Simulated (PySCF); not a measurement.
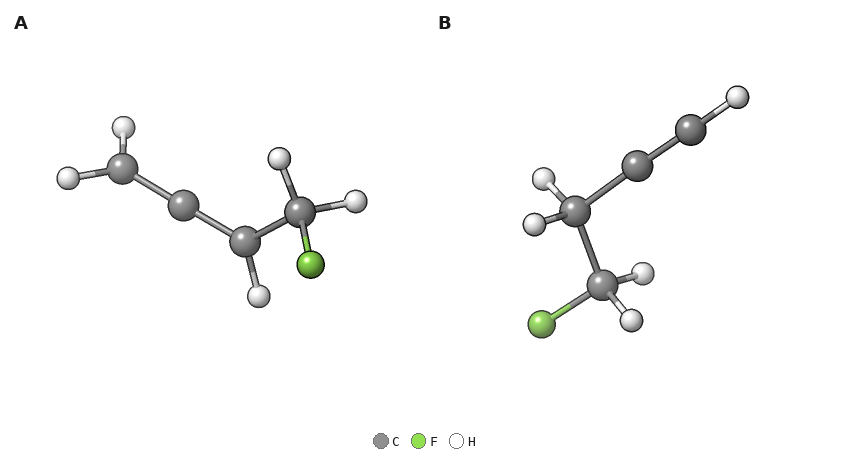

2 stationary structures of one formula. Geometries: PBE0-D3(BJ)/def2-SVP. Electronic energies: PBE0-D3(BJ)/def2-SVP (PySCF 2.14.0), without zero-point energy. No frequency run is at hand to confirm each as a minimum. Each is one conformer, not always the lowest.

**Which is lowest in energy, and by how much?**

A is lowest; B lies 13.8 kJ/mol above it. A is `C=C=CCF`, B is `C#CCCF`.

Timing: of two timed runs behind this (PBE0-D3(BJ)/def2-SVP geometry optimisation; inputs of 10 atoms), the shorter needed 7.8 s of wall time and the longer 16 s, on one thread (processor not recorded).
